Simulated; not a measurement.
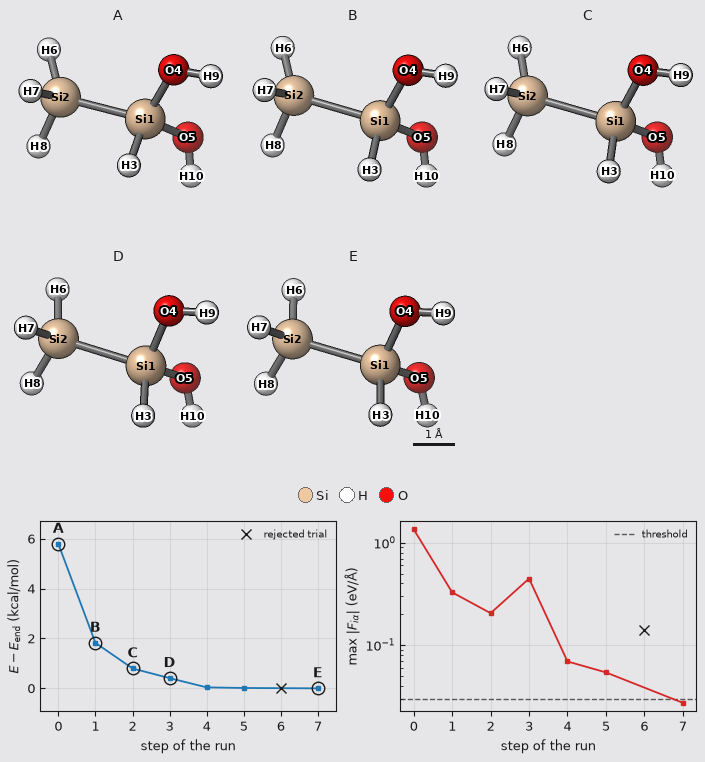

Frames of a relaxation of Si₂H₆O₂, marked on the history of the run. A ball-and-stick model, seen from a free direction.

The run was meant to prepare an end point of a later path (reaction) calculation, from a guessed geometry; whether the relaxed structure still is that end point isn't judged here.

These are results of RKS BLYP/def2-SVP, not measurements.

Input
```yaml
crystal:
  periodic: [false, false, false]
  atoms:
    - { symbol: Si, position_ang: [-0.632917, -0.128017, -0.050433] }
    - { symbol: Si, position_ang: [1.526315, 0.493175, -0.031123] }
    - { symbol: H, position_ang: [-0.669281, -0.263791, -1.492377] }
    - { symbol: O, position_ang: [-1.604775, 1.09102, 0.570285] }
    - { symbol: O, position_ang: [-1.070602, -1.583245, 0.685416] }
    - { symbol: H, position_ang: [2.233666, 0.791867, 1.260941] }
    - { symbol: H, position_ang: [1.631256, 1.699361, -0.925174] }
    - { symbol: H, position_ang: [2.259977, -0.629971, -0.717872] }
    - { symbol: H, position_ang: [-2.558815, 0.887771, 0.603893] }
    - { symbol: H, position_ang: [-1.114825, -2.35817, 0.096442] }
basis:
  gaussian: { orbitals: def2-SVP }
hamiltonian:
  xc: blyp
relax:
  f_tol: 0.03
  max_steps: 50
output:
  orbitals: {}
```

Launched with:
```bash
dft run input.yaml --threads 2 --pin off --max-ram 3072MiB --backend cpu --events-out ev --progress --plain --runs-dir out
```

**What happens along the run?**

The energy falls by 5.80 kcal/mol in 6 accepted moves (7 points after the start). The largest force component goes from 1.3 to 0.027 eV/Å. The line search rejected the trial step at point 6 of the run, counted from 0. H3 moves most after the best rigid fit: 0.49 Å. Largest moves by element: H 0.49 Å, Si 0.15 Å, O 0.11 Å. Near-neighbour distances that change, for instance: Si1–Si2 2.247 → 2.363 Å, Si1–H3 1.449 → 1.513 Å. Bond angles that change, for instance: Si2–Si1–H3 93.4° → 111.9°, Si1–Si2–H6 121.0° → 110.9°, Si2–Si1–O5 118.9° → 112.3°. From step 0 to 1: H3 moves most (0.19 Å), energy −3.97 kcal/mol. From step 1 to 2: H3 moves most (0.12 Å), energy −1.03 kcal/mol. From step 2 to 3: H6 moves most (0.20 Å), energy −0.39 kcal/mol. From step 3 to 7: H3 moves most (0.06 Å), energy −0.41 kcal/mol.

Timing: the BLYP/def2-SVP relaxation behind this (10 atoms in its input) took 15 s (wall time) on 2 threads of Arm Neoverse V1, with a peak memory of 0.13 GiB. The host was shared with other jobs. The program was a development build.
